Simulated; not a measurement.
## Run report: ZnSe, single-point calculation

- system: ZnSe (slab, 4 atoms in the cell)
- method: DFT, PBE, dispersion d3bj, plane waves, PAW, no spin polarisation

Figures and captions count atoms from 1; the log counts them from 0 in places.

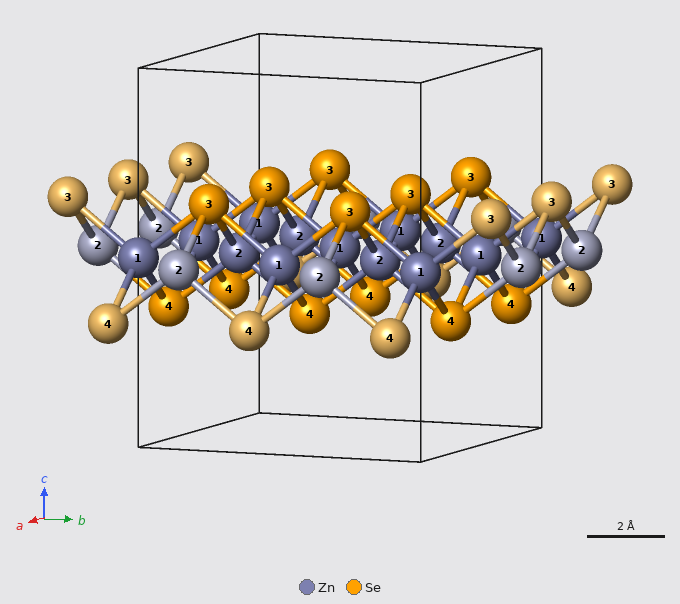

Fig. 1: The input geometry (ball-and-stick view of the 2 × 2 repeat of the cell, with the vacuum cut short, seen slightly off an axis; neighbours outside the cell are drawn fainter; atoms are numbered from 1 in the order of the input). Near neighbours in the crystal (not all of them lie inside the picture): Zn has 4 Se at 2.52 Å; Se has 4 Zn at 2.52 Å.

Input file:
```yaml
crystal:
  lattice:
    - [4.0273728829, 0.0, 0.0]
    - [0.0, 4.0273728829, 0.0]
    - [0.0, 0.0, 30.0]
  atoms:
    - { symbol: Zn, position: [0.0, 0.0, 0.5] }
    - { symbol: Zn, position: [0.5, 0.5, 0.5] }
    - { symbol: Se, position: [0.0, 0.5, 0.550439038] }
    - { symbol: Se, position: [0.5, 0.0, 0.449560962] }
  periodic: [true, true, false]
basis:
  ecutwfc: "700 eV"
kpoints:
  mp_grid: { grid: [8, 8, 1] }
hamiltonian:
  xc: pbe
  dispersion: d3bj
scf:
  occupations: { method: gaussian, width: 0.02 }
  algorithm: direct_min
output:
  forces: true
  eigenvalues: true
  stress: true
```

Hardware: 2 threads of Arm Neoverse V2, 24 GiB of memory available, shared host.

Command:
```bash
dft run input.yaml --threads 2 --pin off --max-ram 5120MiB --backend cpu --events-out ev --progress --plain --runs-dir out
```

Log:
```
Engine: dft, aarch64-unknown-linux-gnu
Pseudopotentials: kind: paw
Pseudopotential: Zn, paw, valence charge 12, recommended cutoff 420 eV (normal), Zn.paw
Pseudopotential: Se, paw, valence charge 16, recommended cutoff 420 eV (normal), Se.paw
Functional definition: PBE
  parameter kappa = 0.804
  parameter beta = 0.06672455060314922
  exchange = pbe_x(kappa = kappa, mu = beta*pi^2/3)
  correlation = pbe_c(beta = beta)
Crystal: 4 atoms, lattice volume = 486.592 Å³
Basis set: ecut = 700 eV, 20569 PW (Γ), exchange–correlation on 72×72×540 points (8 copies of the dense FFT grid, shifted against one another)
Bands: 34, of which v1, the nominal top of the filled ones, is band 28 counted from 1 (27 counted from 0)
Symmetry: 16 space group operations
Space group: P4/nmm (ITA 129), of the structure as read, at distance tolerance 7.9e-5 Å
k-points: 15 of 64
Non-local potential: Zn, projectors of the file, l = 0: 2, l = 1: 2, l = 2: 3, l = 3: 1
Non-local potential: Se, projectors of the file, l = 0: 2, l = 1: 2, l = 2: 3, l = 3: 1
PAW form: soft (Blöchl's): semilocal exchange-correlation on the pseudo side does not see the compensation charge
PAW one-centre angular grid: Zn, 590 points (default); XC on 64 Gauss nodes
PAW one-centre angular grid: Se, 590 points (default); XC on 64 Gauss nodes
Initial density: superposition of atomic densities (neutral atoms: chi_scale 0, normalization atom), corrected by the library's trained network
Initial wavefunctions: pseudopotential atomic-orbital guess
Functional: x = pbe(κ = 0.804, μ = 0.2195149727645171), c = pbe(β = 0.06672455060314922)
SCF iter   1: F=—  HF=-17579.296758 eV  |F-HF|=—  |Δ(HF+E_count)|=         —  Δρ=1.04e-3  dr2=2.44e-2  ethr=1.77e-3  ⟨swp⟩=18.8  Hψ=2701  notcnv=10
preconditioner: auto → Resta (q_TF=auto, 1.903 Å⁻¹)  ε∞=1.9  [insulator: Δε(μ)=2.368 eV  Ē_g=10.728 eV  σ=0.020 eV  W_gap=1.00  n_scr=62 (ndim 8)  ℏωp=10.1 eV  f_vac=0.793  D(μ)=0.00/eV (n_scr^D=0)  ε∞_Penn≈1.9  vacuum switching on, ρ_ref=8.3e-3 e/Å³]
SCF iter   2: F=—  HF=-17579.295551 eV  |F-HF|=—  |Δ(HF+E_count)|=   1.21e-3  Δρ=6.83e-4  dr2=9.18e-3  ethr=4.36e-5  ⟨swp⟩=7.0  Hψ=1536  notcnv=0  defer=30
iter 3 solved again at ethr=3.76e-7 eV; its pass at ethr=1.64e-5 eV (dr2=2.10e-4 eV) is discarded
SCF iter   3: F=—  HF=-17579.292943 eV  |F-HF|=—  |Δ(HF+E_count)|=   2.61e-3  Δρ=1.89e-4  dr2=2.71e-4  ethr=3.76e-7  ⟨swp⟩=5.4  Hψ=2974  notcnv=0  defer=12
eigensolver tolerance schedule calibrated: the retry pair's looser diagonalisation under-reported the residual by θ = 0.22 (0.14/decade); ethr = c·dr2/N_el runs at the constant in force after the calibration composes with the one it found (an armed cap, an earlier calibration), c = 5.4e-2
SCF iter   4: F=—  HF=-17579.292817 eV  |F-HF|=—  |Δ(HF+E_count)|=   1.26e-4  Δρ=2.82e-5  dr2=1.48e-5  ethr=2.59e-7  ⟨swp⟩=4.0  Hψ=1127  notcnv=0  defer=9
SCF iter   5: F=—  HF=-17579.292812 eV  |F-HF|=—  |Δ(HF+E_count)|=   4.11e-6  Δρ=1.47e-5  dr2=8.72e-7  ethr=1.42e-8  ⟨swp⟩=4.4  Hψ=1637  notcnv=0  defer=7
SCF iter   6: F=—  HF=-17579.292812 eV  |F-HF|=—  |Δ(HF+E_count)|=   2.85e-7  Δρ=4.22e-6  dr2=1.59e-7  ethr=8.33e-10  ⟨swp⟩=4.3  Hψ=1612  notcnv=0  defer=4
SCF iter   7: F=-17579.292812 eV  HF=-17579.292812 eV  |F-HF|=1.73e-8  |Δ(HF+E_count)|=   7.66e-8  Δρ=1.40e-6  dr2=7.89e-9  ethr=1.52e-10  ⟨swp⟩=4.2  Hψ=1205  notcnv=0  defer=4
SCF 1 converged in 7 iterations: F = -17579.292812 eV  dr2 = 7.89e-9
  Residual-converged pass: ⟨swp⟩=4.1  Hψ=1392  notcnv=0  max |occ|·‖R‖ = 6.6e-6 eV (tolerance 6.7e-6 eV)  dr2=8.75e-9  dr2_onsite=1.13e-8  max |Δocc| = 0.0e0
  greatest PAW one-centre occupation: 1.000 electrons in one spin orbital (limit 2), on the Se atom at site 3 (counted from 0), in its partial waves of l = 2
```

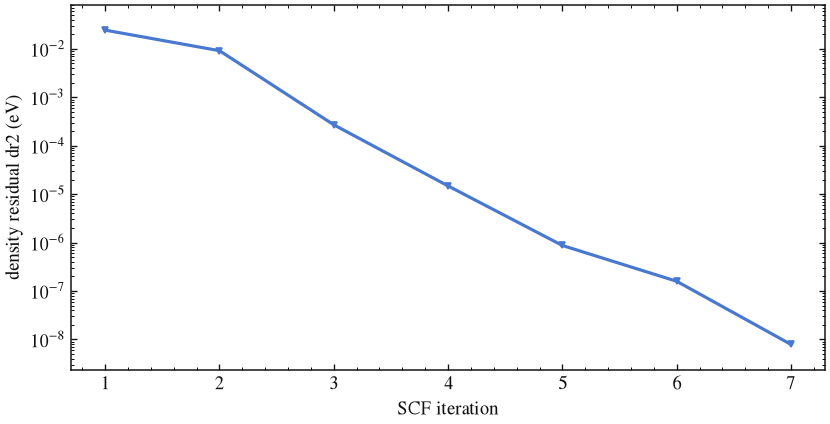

Fig. 2: Convergence of the self-consistent field: density residual dr2 against the SCF iteration. The residual falls at every step.

```
SCF converged after 7 iterations
Stability not checked: this state was not tested for a lower state beside it, because a direct minimisation reached the state, and no test of it is asked (direct_minimisation; see scf.lower_state_search)
Free energy (F): -17579.292812 eV
Harris-Foulkes:  -17579.292812 eV  (|F-HF|=1.73e-8)
Internal energy: -17579.292812 eV  (E = F + TS)
E sigma→0 (E₀):  -17579.292812 eV
Fermi energy:    -4.736684 eV
--- Per-component energies (eV) ---
  E_band       = -1465.193824
  E_kinetic    = 498.321523
  E_local      = -115222.699343  (includes V_loc(G=0)·N_el)
  E_nonlocal   = 38.964889
  E_hartree    = 56939.530984
  E_xc         = -482.241956
  E_vxc        = -299.472515  (∫ρ·V_xc dr)
  E_paw        = -7480.232868  (= ΣΔE_a)
  E_vpaw       = -359.386978  (= ΣTr[D̂ρ^β])
  E_aug_tail   = -0.000083  (compensation charges beyond the density's cutoff)
  E_ewald      = 48129.936132
  E_disp       = -0.872090  (pairwise vdW)
  E_smearing   = -0.000000  (= −TS)
  E_closure    = 0.000000  (closes the sum)
  Σ components = -17579.292812   (vs F -17579.292812, Δ=0.00e0)
--- Forces (eV/Å), atoms counted from 1 ---
  atom   1  Zn     0.00000000     0.00000000     0.00000000
  atom   2  Zn     0.00000000     0.00000000     0.00000000
  atom   3  Se     0.00000000     0.00000000     0.00006611
  atom   4  Se     0.00000000     0.00000000    -0.00006611
  max |Σ_I F_I| component: 0.00e0 eV/Å
--- 2D stress c σ (N/m, compression-positive) ---
       -0.018328       0.000000       0.000000
        0.000000      -0.018328       0.000000
        0.000000       0.000000       0.000000
  P = ½ c Tr σ = -0.0183 N/m
--- Band table (eV; the first three rows and the last of 15) ---
  k-point 0: bands = ["-52.5245", "-52.5245", "-52.5244", "-52.5244", "-52.5234", "-52.5234", "-52.5189", "-52.5189", "-52.5153", "-52.5153", "-18.8054", "-17.9859", "-12.6469", "-12.6147", "-12.5471", "-12.5393", "-12.5393", "-12.1024", "-12.1024", "-11.9804", "-11.9087", "-11.6782", "-9.8390", "-7.8664", "-7.8664", "-6.5253", "-5.9020", "-5.9020", "-3.5715", "-3.2601", "-2.6006", "-0.3796", "-0.2346", "-0.1234"]
  k-point 1: bands = ["-52.5245", "-52.5245", "-52.5244", "-52.5244", "-52.5234", "-52.5234", "-52.5189", "-52.5188", "-52.5153", "-52.5153", "-18.7401", "-17.9746", "-12.6340", "-12.5906", "-12.5216", "-12.5159", "-12.5106", "-12.1212", "-12.0764", "-11.9921", "-11.9301", "-11.7357", "-9.8722", "-8.5154", "-7.7382", "-6.4956", "-6.3325", "-5.9181", "-3.2361", "-2.9089", "-2.0033", "-0.5364 (-0.5370°)", "-0.0438", "0.1395"]
  k-point 2: bands = ["-52.5245", "-52.5245", "-52.5244", "-52.5244", "-52.5234", "-52.5234", "-52.5188", "-52.5188", "-52.5154", "-52.5153", "-18.5629", "-17.9603", "-12.5878", "-12.5186", "-12.4542", "-12.4428", "-12.4354", "-12.1774", "-12.0298", "-12.0072", "-11.9918", "-11.8785", "-10.0143", "-9.6025", "-7.3967", "-6.9568", "-6.5523", "-5.9895", "-3.0497", "-2.4524", "-0.9434 (-0.9434°)", "-0.0891 (-0.0895°)", "0.1689", "0.4036"]
  k-point 14: bands = ["-52.5246", "-52.5246", "-52.5244", "-52.5244", "-52.5233", "-52.5233", "-52.5185", "-52.5185", "-52.5154", "-52.5154", "-17.8343", "-17.8343", "-12.7096", "-12.7096", "-12.2272", "-12.2272", "-12.1270", "-12.1270", "-12.1104", "-12.1104", "-11.9931", "-11.9931", "-9.9626", "-9.9626", "-8.1870", "-8.1870", "-8.1688", "-8.1688", "-1.9096", "-1.9096", "-1.6821", "-1.6821", "2.6623", "2.6623"]
  ° read free of the cell's end (the report's vacuum.weakly_bound_levels)
```

Key numbers:

| quantity | value |
| --- | --- |
| outcome | converged |
| electrons treated | 56 |
| free energy | −17579.2928 eV |
| Fermi energy | −4.737 eV |
| gap on the k-point mesh | 2.33 eV |
| largest force (length of the vector) | under 0.001 eV/Å |
| wall time | 53 s (CPU time 1.8 min) |
| peak memory | 1.6 GiB |

Notes:

Settings chosen away from the usual ones: scf.algorithm set to direct_min; basis.ecutwfc set to 700 eV (from 420).
